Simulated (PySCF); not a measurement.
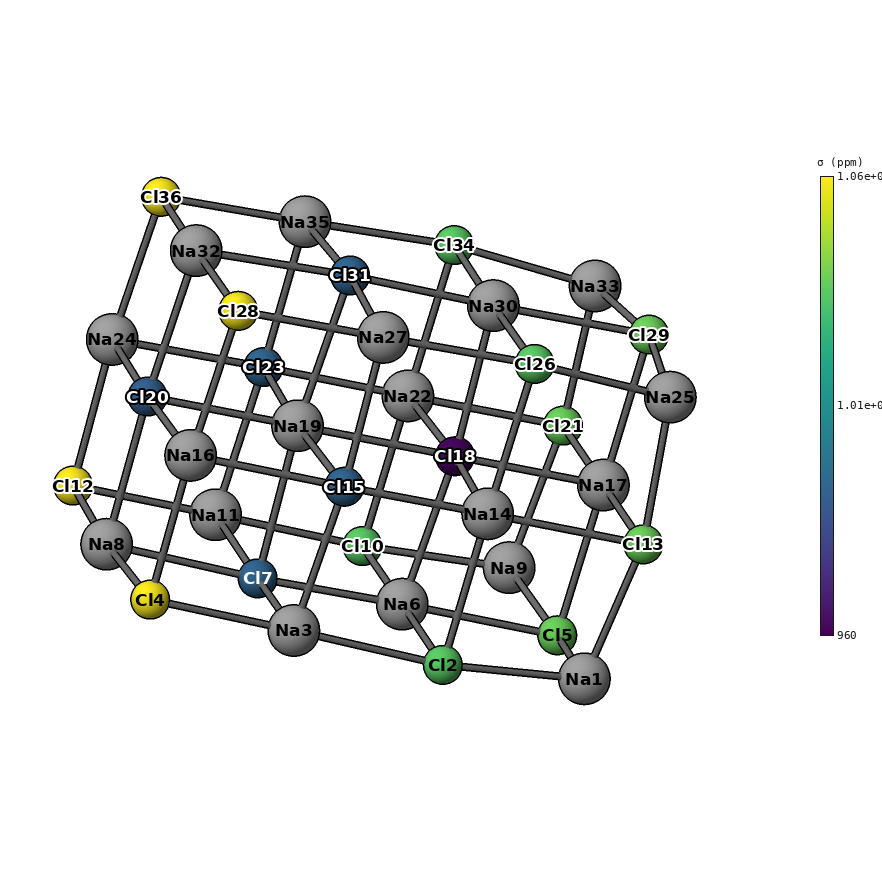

Atoms are coloured by their isotropic NMR shieldings (Cl only, the others grey). The geometry was computed by an optimisation with GFN2-xTB. No frequency run is at hand to confirm it as a minimum. Properties computed with GIAO PBE/pcSseg-1 NMR shielding, non-relativistic, gas phase (PySCF 2.14.0).

Give the isotropic NMR shieldings of the Cl atoms atom by atom.

```csv
atom,σ (ppm)
Cl2,1034.3
Cl4,1058.7
Cl5,1037.3
Cl7,992.3
Cl10,1034.3
Cl12,1058.7
Cl13,1037.4
Cl15,992.3
Cl18,962.0
Cl20,990.3
Cl21,1037.3
Cl23,992.3
Cl26,1034.3
Cl28,1058.7
Cl29,1037.3
Cl31,992.3
Cl34,1034.3
Cl36,1058.7
```

The geometry is semi-empirical. Around Na such bond lengths and angles can be off by a tenth of an ångström or more and by several degrees, and values that hang on the shape move with them.

The PBE/pcSseg-1 NMR shielding run behind this (36 atoms in its input) took 13 s (wall time) on 8 threads of Intel Xeon 6975P-C, with a peak memory of 3.5 GiB. The host was shared with other jobs, which can slow a run.
